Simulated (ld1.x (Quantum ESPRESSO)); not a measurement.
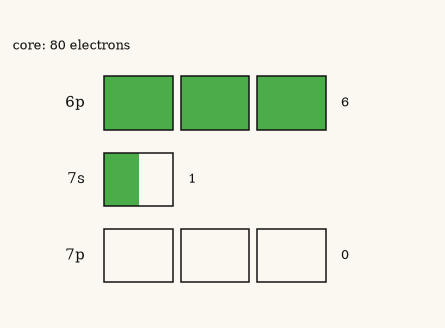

**Figure 1.** The valence shells of the reference configuration: a box for each of the 2l + 1 orbitals, shaded by the share of the shell that is filled, with the electron count at the right.

# Pseudopotential generation: Fr (part 1 of 2)

Francium (Fr, Z = 87), core [Xe] 4f14 5d10 6s2, reference valence 6p6 7s1 7p0, valence charge 7. Computed at this level: RRKJ potential, PBE, fully relativistic, made with ld1.x (Quantum ESPRESSO) 7.5.

## Summary

- outcome: generated
- cutoffs needed: 8 Ry and 10 Ry (the cutoffs, on a coarse ladder, from which the occupation-weighted sum of valence levels, in a spherical-Bessel basis at the reference potential, stays within 10 and 1 mRy of its value at 400 Ry); ghost states and empty shells don't enter this sum
- ghost test: no ghost state below the valence levels in the p1/2, p3/2, d3/2, d5/2, s, f channels (spherical-Bessel basis up to 400 Ry, 20 bohr box)
- largest excitation error: +503 meV (all-electron minus pseudo) for 6p5 7s1 7p0, out of 4 test configurations
- range over which the phases arctan(r u′/u) at the test radius agree within 0.05 rad (a looser test near the poles than one of phase shifts): s: between about -2.0 and -0.0 Ry; p1/2: up to about -0.2 Ry; p3/2: up to about 0.1 Ry; d3/2: up to about 1.3 Ry; d5/2: up to about 1.4 Ry
- hardware: 1 CPU thread, shared host
- wall time: 1.6 s

## Remarks

An excitation error of 503 meV in its own tests makes this a poorly transferable potential.

## Input file
```
 &input
   title='Fr', zed=87., rel=2, dft='PBE', iswitch=3,
   config='[Rn] 6d-2 7s1 7p0', rel_dist='average',
   nld=5, rlderiv=4.20, eminld=-3.0, emaxld=5.0, deld=0.02
 /
 &inputp
   pseudotype=2, tm=.false., lloc=0,
   nlcc=.false.,
   file_pseudopw='Fr.UPF', file_wfcaegen='ae.wfc', file_wfcncgen='nc.wfc', file_beta='beta', file_chi='chi'
 /
3
6P  2  1   6.00   0.00  3.85  3.85  0.0
6D  3  2  -2.00   0.25  3.30  3.30  0.0
7S  1  0   1.00   0.00  3.10  3.10  0.0
 &test
   configts(1)='6p6 7s1 7p0'
 /
```

## Input of the test run
```
 &input
   title='Fr', zed=87., rel=2, dft='PBE', iswitch=2,
   config='[Rn] 6d-2 7s1 7p0', rel_dist='average'
 /
 &test
   file_pseudo='Fr.UPF', nconf=5,
   configts(1)='6p6 7s1 7p0',
   configts(2)='6p6 7s0 7p0',
   configts(3)='6p6 7s0.5 7p0',
   configts(4)='6p6 7s0 7p1',
   configts(5)='6p5 7s1 7p0'
 /
```

Launched with:
```bash
ld1.x < Fr.in > Fr.out
```

## Output
```
     Program LD1 v.7.5
 classical turning point too close to mesh           7           0          -1
 classical turning point too close to mesh           7           1           1
 classical turning point too close to mesh           7           1          -2
     --------------------------- All-electron run ----------------------------

     Fr
     dirac relativistic calculation

     atomic number is 87.00
     dft =PBE   lsd =0 sic =0 latt =0  beta=0.20 tr2=1.0E-14
     Exchange-correlation= PBE
                           (   1   4   3   4   0   0   0)
     mesh =1287 r(mesh) = 100.39294 a.u. xmin = -7.00 dx = 0.01250
     1 Ry =  13.60569312 eV, c = 137.03599908

     n l j   nl                  e(Ry)          e(Ha)          e(eV)
     Spin orbit split results
     1 0 0.5 1S 1( 2.00)     -7438.9041     -3719.4521   -101211.4470
     2 0 0.5 2S 1( 2.00)     -1359.4179      -679.7090    -18495.8229
     2 1 0.5 2P 1( 2.00)     -1308.0922      -654.0461    -17797.5005
     2 1 1.5 2P 1( 4.00)     -1094.1935      -547.0968    -14887.2612
     3 0 0.5 3S 1( 2.00)      -335.2444      -167.6222     -4561.2322
     3 1 0.5 3P 1( 2.00)      -312.0323      -156.0161     -4245.4156
     3 1 1.5 3P 1( 4.00)      -263.4942      -131.7471     -3585.0209
     4 0 0.5 4S 1( 2.00)       -81.0860       -40.5430     -1103.2315
     4 1 0.5 4P 1( 2.00)       -70.8287       -35.4144      -963.6737
     4 1 1.5 4P 1( 4.00)       -58.5504       -29.2752      -796.6182
     3 2 1.5 3D 1( 4.00)      -226.1218      -113.0609     -3076.5438
     3 2 2.5 3D 1( 6.00)      -216.0126      -108.0063     -2939.0018
     5 0 0.5 5S 1( 2.00)       -16.2242        -8.1121      -220.7420
     5 1 0.5 5P 1( 2.00)       -12.4640        -6.2320      -169.5809
     5 1 1.5 5P 1( 4.00)        -9.8347        -4.9174      -133.8085
     4 2 1.5 4D 1( 4.00)       -42.0382       -21.0191      -571.9592
     4 2 2.5 4D 1( 6.00)       -39.7550       -19.8775      -540.8942
     6 0 0.5 6S 1( 2.00)        -2.0766        -1.0383       -28.2535
     5 2 1.5 5D 1( 4.00)        -4.4245        -2.2122       -60.1983
     5 2 2.5 5D 1( 6.00)        -4.0598        -2.0299       -55.2366
     4 3 2.5 4F 1( 6.00)       -18.1715        -9.0857      -247.2354
     4 3 3.5 4F 1( 8.00)       -17.6116        -8.8058      -239.6174
     6 1 0.5 6P 1( 2.00)        -1.1431        -0.5715       -15.5522
     6 1 1.5 6P 1( 4.00)        -0.8087        -0.4043       -11.0027
     7 0 0.5 7S 1( 1.00)        -0.1596        -0.0798        -2.1717
     7 1 0.5 7P 1( 0.00)        -0.0557        -0.0278        -0.7577
     7 1 1.5 7P 1( 0.00)        -0.0409        -0.0205        -0.5571
     Averaged results
     1 0     1S 1( 2.00)     -7438.9041     -3719.4521   -101211.4470
     2 0     2S 1( 2.00)     -1359.4179      -679.7090    -18495.8229
     2 1     2P 1( 6.00)     -1165.4931      -582.7465    -15857.3410
     3 0     3S 1( 2.00)      -335.2444      -167.6222     -4561.2322
     3 1     3P 1( 6.00)      -279.6735      -139.8368     -3805.1524
     4 0     4S 1( 2.00)       -81.0860       -40.5430     -1103.2315
     4 1     4P 1( 6.00)       -62.6431       -31.3216      -852.3034
     3 2     3D 1(10.00)      -220.0563      -110.0282     -2994.0186
     5 0     5S 1( 2.00)       -16.2242        -8.1121      -220.7420
     5 1     5P 1( 6.00)       -10.7112        -5.3556      -145.7326
     4 2     4D 1(10.00)       -40.6683       -20.3341      -553.3202
     6 0     6S 1( 2.00)        -2.0766        -1.0383       -28.2535
     5 2     5D 1(10.00)        -4.2057        -2.1028       -57.2213
     4 3     4F 1(14.00)       -17.8515        -8.9258      -242.8823
     6 1     6P 1( 6.00)        -0.9201        -0.4601       -12.5192
     7 0     7S 1( 1.00)        -0.1596        -0.0798        -2.1717
     7 1     7P 1( 0.00)        -0.0459        -0.0229        -0.6240

     final scf error:  7.6E-15 reached in  36 iterations

     Etot =  -48657.522676 Ry,  -24328.761338 Ha, -662019.321649 eV

     Ekin =   58061.686469 Ry,   29030.843234 Ha,  789969.488297 eV
     Encl = -124296.334163 Ry,  -62148.167082 Ha,-1691137.778936 eV
     Eh   =   18443.157762 Ry,    9221.578881 Ha,  250931.944728 eV
     Exc  =    -866.032743 Ry,    -433.016372 Ha,  -11782.975737 eV

     normalization and overlap integrals

     s(1S/1S) =  1.000000  <r> =   0.0148  <r2> =    0.0003  r(max) =   0.0090
     s(2S/2S) =  1.000000  <r> =   0.0614  <r2> =    0.0045  r(max) =   0.0528
     s(2P/2P) =  1.000000  <r> =   0.0501  <r2> =    0.0032  r(max) =   0.0386
     s(2P/2P) =  1.000000  <r> =   0.0597  <r2> =    0.0043  r(max) =   0.0466
     s(3S/3S) =  1.000000  <r> =   0.1598  <r2> =    0.0294  r(max) =   0.1491
     s(3P/3P) =  1.000000  <r> =   0.1506  <r2> =    0.0265  r(max) =   0.1383
     s(3P/3P) =  1.000000  <r> =   0.1679  <r2> =    0.0328  r(max) =   0.1548
     s(4S/4S) =  1.000000  <r> =   0.3499  <r2> =    0.1383  r(max) =   0.3317
     s(4P/4P) =  1.000000  <r> =   0.3495  <r2> =    0.1392  r(max) =   0.3276
     s(4P/4P) =  1.000000  <r> =   0.3849  <r2> =    0.1684  r(max) =   0.3621
     s(3D/3D) =  1.000000  <r> =   0.1453  <r2> =    0.0248  r(max) =   0.1205
     s(3D/3D) =  1.000000  <r> =   0.1505  <r2> =    0.0264  r(max) =   0.1236
     s(5S/5S) =  1.000000  <r> =   0.7505  <r2> =    0.6301  r(max) =   0.7023
     s(5P/5P) =  1.000000  <r> =   0.7893  <r2> =    0.7004  r(max) =   0.7291
     s(5P/5P) =  1.000000  <r> =   0.8720  <r2> =    0.8546  r(max) =   0.8058
     s(4D/4D) =  1.000000  <r> =   0.3850  <r2> =    0.1710  r(max) =   0.3531
     s(4D/4D) =  1.000000  <r> =   0.3960  <r2> =    0.1807  r(max) =   0.3621
     s(6S/6S) =  1.000000  <r> =   1.7665  <r2> =    3.5008  r(max) =   1.5826
     s(5D/5D) =  1.000000  <r> =   1.0167  <r2> =    1.1806  r(max) =   0.8906
     s(5D/5D) =  1.000000  <r> =   1.0496  <r2> =    1.2587  r(max) =   0.9246
     s(4F/4F) =  1.000000  <r> =   0.3945  <r2> =    0.1839  r(max) =   0.3116
     s(4F/4F) =  1.000000  <r> =   0.4002  <r2> =    0.1892  r(max) =   0.3156
     s(6P/6P) =  1.000000  <r> =   2.0557  <r2> =    4.7907  r(max) =   1.7711
     s(6P/6P) =  1.000000  <r> =   2.3531  <r2> =    6.3010  r(max) =   2.0069
     s(7S/7S) =  1.000000  <r> =   5.5192  <r2> =   34.7706  r(max) =   4.5795
     s(7P/7P) =  1.000000  <r> =   7.8245  <r2> =   70.4258  r(max) =   6.4179
     s(7P/7P) =  1.000000  <r> =   8.8390  <r2> =   89.5981  r(max) =   7.2724

     ------------------------ End of All-electron run ------------------------

     --------------------- Generating NC pseudopotential ---------------------

      Generating local pot.: lloc=0, matching radius rcloc =   3.1000

     Fully relativistic calculation: |psi|^2

     Wfc 6P LC norm =  0.99986044 SC norm =  0.00013954 missing  0.00000002

     Wfc 6P LC norm =  0.99989417 SC norm =  0.00010563 missing  0.00000020

      Wfc   6P  rcut= 3.893  Estimated cut-off energy=       12.37 Ry
      This function has    0 nodes for 0 < r <    3.893

      Wfc   6P  rcut= 3.893  Estimated cut-off energy=       12.20 Ry
      This function has    0 nodes for 0 < r <    3.893

      Wfc   6D  rcut= 3.268  Estimated cut-off energy=       21.84 Ry
      This function has    0 nodes for 0 < r <    3.268

      Wfc   6D  rcut= 3.268  Estimated cut-off energy=       21.74 Ry
      This function has    0 nodes for 0 < r <    3.268

     ------------------- End of pseudopotential generation -------------------

 classical turning point too close to mesh           7           0          -1
 classical turning point too close to mesh           7           1           1
 classical turning point too close to mesh           7           1          -2
     --------------------------- All-electron run ----------------------------

     Fr
     dirac relativistic calculation

     atomic number is 87.00
     dft =PBE   lsd =0 sic =0 latt =0  beta=0.20 tr2=1.0E-14
     Exchange-correlation= PBE
                           (   1   4   3   4   0   0   0)
     mesh =1287 r(mesh) = 100.39294 a.u. xmin = -7.00 dx = 0.01250
     1 Ry =  13.60569312 eV, c = 137.03599908

     n l j   nl                  e(Ry)          e(Ha)          e(eV)
     Spin orbit split results
     1 0 0.5 1S 1( 2.00)     -7438.9041     -3719.4521   -101211.4470
     2 0 0.5 2S 1( 2.00)     -1359.4179      -679.7090    -18495.8229
     2 1 0.5 2P 1( 2.00)     -1308.0922      -654.0461    -17797.5005
     2 1 1.5 2P 1( 4.00)     -1094.1935      -547.0968    -14887.2612
     3 0 0.5 3S 1( 2.00)      -335.2444      -167.6222     -4561.2322
     3 1 0.5 3P 1( 2.00)      -312.0323      -156.0161     -4245.4156
     3 1 1.5 3P 1( 4.00)      -263.4942      -131.7471     -3585.0209
     4 0 0.5 4S 1( 2.00)       -81.0860       -40.5430     -1103.2315
     4 1 0.5 4P 1( 2.00)       -70.8287       -35.4144      -963.6737
     4 1 1.5 4P 1( 4.00)       -58.5504       -29.2752      -796.6182
     3 2 1.5 3D 1( 4.00)      -226.1218      -113.0609     -3076.5438
     3 2 2.5 3D 1( 6.00)      -216.0126      -108.0063     -2939.0018
     5 0 0.5 5S 1( 2.00)       -16.2242        -8.1121      -220.7420
     5 1 0.5 5P 1( 2.00)       -12.4640        -6.2320      -169.5809
     5 1 1.5 5P 1( 4.00)        -9.8347        -4.9174      -133.8085
     4 2 1.5 4D 1( 4.00)       -42.0382       -21.0191      -571.9592
     4 2 2.5 4D 1( 6.00)       -39.7550       -19.8775      -540.8942
     6 0 0.5 6S 1( 2.00)        -2.0766        -1.0383       -28.2535
     5 2 1.5 5D 1( 4.00)        -4.4245        -2.2122       -60.1983
     5 2 2.5 5D 1( 6.00)        -4.0598        -2.0299       -55.2366
     4 3 2.5 4F 1( 6.00)       -18.1715        -9.0857      -247.2354
     4 3 3.5 4F 1( 8.00)       -17.6116        -8.8058      -239.6174
     6 1 0.5 6P 1( 2.00)        -1.1431        -0.5715       -15.5522
     6 1 1.5 6P 1( 4.00)        -0.8087        -0.4043       -11.0027
     7 0 0.5 7S 1( 1.00)        -0.1596        -0.0798        -2.1717
     7 1 0.5 7P 1( 0.00)        -0.0557        -0.0278        -0.7577
     7 1 1.5 7P 1( 0.00)        -0.0409        -0.0205        -0.5571
     Averaged results
     1 0     1S 1( 2.00)     -7438.9041     -3719.4521   -101211.4470
     2 0     2S 1( 2.00)     -1359.4179      -679.7090    -18495.8229
     2 1     2P 1( 6.00)     -1165.4931      -582.7465    -15857.3410
     3 0     3S 1( 2.00)      -335.2444      -167.6222     -4561.2322
     3 1     3P 1( 6.00)      -279.6735      -139.8368     -3805.1524
     4 0     4S 1( 2.00)       -81.0860       -40.5430     -1103.2315
     4 1     4P 1( 6.00)       -62.6431       -31.3216      -852.3034
     3 2     3D 1(10.00)      -220.0563      -110.0282     -2994.0186
     5 0     5S 1( 2.00)       -16.2242        -8.1121      -220.7420
     5 1     5P 1( 6.00)       -10.7112        -5.3556      -145.7326
     4 2     4D 1(10.00)       -40.6683       -20.3341      -553.3202
     6 0     6S 1( 2.00)        -2.0766        -1.0383       -28.2535
     5 2     5D 1(10.00)        -4.2057        -2.1028       -57.2213
     4 3     4F 1(14.00)       -17.8515        -8.9258      -242.8823
     6 1     6P 1( 6.00)        -0.9201        -0.4601       -12.5192
     7 0     7S 1( 1.00)        -0.1596        -0.0798        -2.1717
     7 1     7P 1( 0.00)        -0.0459        -0.0229        -0.6240

     final scf error:  7.6E-15 reached in  36 iterations

     Etot =  -48657.522676 Ry,  -24328.761338 Ha, -662019.321649 eV

     Ekin =   58061.686469 Ry,   29030.843234 Ha,  789969.488297 eV
     Encl = -124296.334163 Ry,  -62148.167082 Ha,-1691137.778936 eV
     Eh   =   18443.157762 Ry,    9221.578881 Ha,  250931.944728 eV
     Exc  =    -866.032743 Ry,    -433.016372 Ha,  -11782.975737 eV

     normalization and overlap integrals

     s(1S/1S) =  1.000000  <r> =   0.0148  <r2> =    0.0003  r(max) =   0.0090
     s(2S/2S) =  1.000000  <r> =   0.0614  <r2> =    0.0045  r(max) =   0.0528
     s(2P/2P) =  1.000000  <r> =   0.0501  <r2> =    0.0032  r(max) =   0.0386
     s(2P/2P) =  1.000000  <r> =   0.0597  <r2> =    0.0043  r(max) =   0.0466
     s(3S/3S) =  1.000000  <r> =   0.1598  <r2> =    0.0294  r(max) =   0.1491
     s(3P/3P) =  1.000000  <r> =   0.1506  <r2> =    0.0265  r(max) =   0.1383
     s(3P/3P) =  1.000000  <r> =   0.1679  <r2> =    0.0328  r(max) =   0.1548
     s(4S/4S) =  1.000000  <r> =   0.3499  <r2> =    0.1383  r(max) =   0.3317
     s(4P/4P) =  1.000000  <r> =   0.3495  <r2> =    0.1392  r(max) =   0.3276
     s(4P/4P) =  1.000000  <r> =   0.3849  <r2> =    0.1684  r(max) =   0.3621
     s(3D/3D) =  1.000000  <r> =   0.1453  <r2> =    0.0248  r(max) =   0.1205
     s(3D/3D) =  1.000000  <r> =   0.1505  <r2> =    0.0264  r(max) =   0.1236
     s(5S/5S) =  1.000000  <r> =   0.7505  <r2> =    0.6301  r(max) =   0.7023
     s(5P/5P) =  1.000000  <r> =   0.7893  <r2> =    0.7004  r(max) =   0.7291
     s(5P/5P) =  1.000000  <r> =   0.8720  <r2> =    0.8546  r(max) =   0.8058
     s(4D/4D) =  1.000000  <r> =   0.3850  <r2> =    0.1710  r(max) =   0.3531
     s(4D/4D) =  1.000000  <r> =   0.3960  <r2> =    0.1807  r(max) =   0.3621
     s(6S/6S) =  1.000000  <r> =   1.7665  <r2> =    3.5008  r(max) =   1.5826
     s(5D/5D) =  1.000000  <r> =   1.0167  <r2> =    1.1806  r(max) =   0.8906
     s(5D/5D) =  1.000000  <r> =   1.0496  <r2> =    1.2587  r(max) =   0.9246
     s(4F/4F) =  1.000000  <r> =   0.3945  <r2> =    0.1839  r(max) =   0.3116
     s(4F/4F) =  1.000000  <r> =   0.4002  <r2> =    0.1892  r(max) =   0.3156
     s(6P/6P) =  1.000000  <r> =   2.0557  <r2> =    4.7907  r(max) =   1.7711
     s(6P/6P) =  1.000000  <r> =   2.3531  <r2> =    6.3010  r(max) =   2.0069
     s(7S/7S) =  1.000000  <r> =   5.5192  <r2> =   34.7706  r(max) =   4.5795
     s(7P/7P) =  1.000000  <r> =   7.8245  <r2> =   70.4258  r(max) =   6.4179
     s(7P/7P) =  1.000000  <r> =   8.8390  <r2> =   89.5981  r(max) =   7.2724

     ------------------------ End of All-electron run ------------------------

     Computing logarithmic derivative in   4.22222
     Message from routine compute phi:
     negative determinant

      ld=  -0.060130 f2ae -0.061363 faenor  0.446604
     Computing logarithmic derivative in   4.22222
     Computing the partial wave expansion
       no projector for channel:   0
     R is outside the sphere for l=    1 j= 0.50
     R is outside the sphere for l=    1 j= 1.50
     R is outside the sphere for l=    2 j= 1.50
     R is outside the sphere for l=    2 j= 2.50

     ---------------------- Testing the pseudopotential ----------------------

     Fr
     dirac relativistic calculation

     atomic number is 87.00   valence charge is  7.00
     dft =PBE   lsd =0 sic =0 latt =0  beta=0.20 tr2=1.0E-14
     mesh =1287 r(mesh) = 100.39294 xmin = -7.00 dx = 0.01250

     n l  j  nl             e AE (Ry)       e PS (Ry)    De AE-PS (Ry)
     2 1 0.5 6P   1( 2.00)       -1.14307       -1.14307       -0.00000
     2 1 1.5 6P   1( 4.00)       -0.80869       -0.80869       -0.00000
     1 0 0.5 7S   1( 1.00)       -0.15962       -0.15962        0.00000
     3 1 0.5 7P   1( 0.00)       -0.05569       -0.04862       -0.00707  !
     3 1 1.5 7P   1( 0.00)       -0.04095       -0.03861       -0.00233

     eps = 2.7E-15  iter = 19

     Etot =  -48657.522676 Ry,  -24328.761338 Ha, -662019.321649 eV
     Etotps =   -21.697963 Ry,     -10.848982 Ha,    -295.215826 eV

     Ekin =       7.012426 Ry,       3.506213 Ha,      95.408913 eV
     Encl =     -24.029337 Ry,     -12.014668 Ha,    -326.935783 eV
     Ehrt =      17.168103 Ry,       8.584052 Ha,     233.583944 eV
     Ecxc =      -3.915601 Ry,      -1.957801 Ha,     -53.274468 eV
     Epseu=     -17.933554 Ry,      -8.966777 Ha,    -243.998433 eV

     ---------------------- End of pseudopotential test ----------------------
```

## Output of the test run (extracts)
```
     ---------------------- Testing the pseudopotential ----------------------

     Fr
     dirac relativistic calculation

     atomic number is 87.00   valence charge is  7.00
     dft =PBE   lsd =0 sic =0 latt =0  beta=0.20 tr2=1.0E-14
     mesh =1287 r(mesh) = 100.39294 xmin = -7.00 dx = 0.01250

     n l  j  nl             e AE (Ry)       e PS (Ry)    De AE-PS (Ry)
     2 1 0.5 6P   1( 2.00)       -1.14307       -1.14307       -0.00000
     2 1 1.5 6P   1( 4.00)       -0.80869       -0.80869       -0.00000
     1 0 0.5 7S   1( 1.00)       -0.15962       -0.15962        0.00000
     3 1 0.5 7P   1( 0.00)       -0.05569       -0.04862       -0.00707  !
     3 1 1.5 7P   1( 0.00)       -0.04095       -0.03861       -0.00233

     eps = 3.4E-15  iter = 39

     Etot =  -48657.522676 Ry,  -24328.761338 Ha, -662019.321649 eV
     Etotps =   -21.697963 Ry,     -10.848982 Ha,    -295.215827 eV

     Ekin =       7.012426 Ry,       3.506213 Ha,      95.408913 eV
     Encl =     -24.029337 Ry,     -12.014668 Ha,    -326.935783 eV
     Ehrt =      17.168103 Ry,       8.584052 Ha,     233.583944 eV
     Ecxc =      -3.915601 Ry,      -1.957801 Ha,     -53.274468 eV
     Epseu=     -17.933554 Ry,      -8.966777 Ha,    -243.998433 eV

     ---------------------- End of pseudopotential test ----------------------

     ---------------------- Testing the pseudopotential ----------------------

     Fr
     dirac relativistic calculation

     atomic number is 87.00   valence charge is  7.00
     dft =PBE   lsd =0 sic =0 latt =0  beta=0.20 tr2=1.0E-14
     mesh =1287 r(mesh) = 100.39294 xmin = -7.00 dx = 0.01250

     n l  j  nl             e AE (Ry)       e PS (Ry)    De AE-PS (Ry)
     2 1 0.5 6P   1( 2.00)       -1.52765       -1.52784        0.00019
     2 1 1.5 6P   1( 4.00)       -1.18871       -1.18853       -0.00017
     1 0 0.5 7S   1( 0.00)       -0.43681       -0.43788        0.00106
     3 1 0.5 7P   1( 0.00)       -0.27460       -0.25175       -0.02284  !
     3 1 1.5 7P   1( 0.00)       -0.23679       -0.22737       -0.00942  !

     eps = 2.3E-16  iter =  9

     Etot =  -48657.226211 Ry,  -24328.613105 Ha, -662015.288039 eV
     Etotps =   -21.402039 Ry,     -10.701020 Ha,    -291.189581 eV
     dEtot_ae =       0.296465 Ry
     dEtot_ps =       0.295924 Ry,   Delta E=       0.000541 Ry

     Ekin =       6.994504 Ry,       3.497252 Ha,      95.165069 eV
     Encl =     -21.216945 Ry,     -10.608473 Ha,    -288.671248 eV
     Ehrt =      14.684436 Ry,       7.342218 Ha,     199.791932 eV
     Ecxc =      -3.713535 Ry,      -1.856767 Ha,     -50.525211 eV
     Epseu=     -18.150499 Ry,      -9.075250 Ha,    -246.950122 eV

     ---------------------- End of pseudopotential test ----------------------
```

(Continued in part 2.)
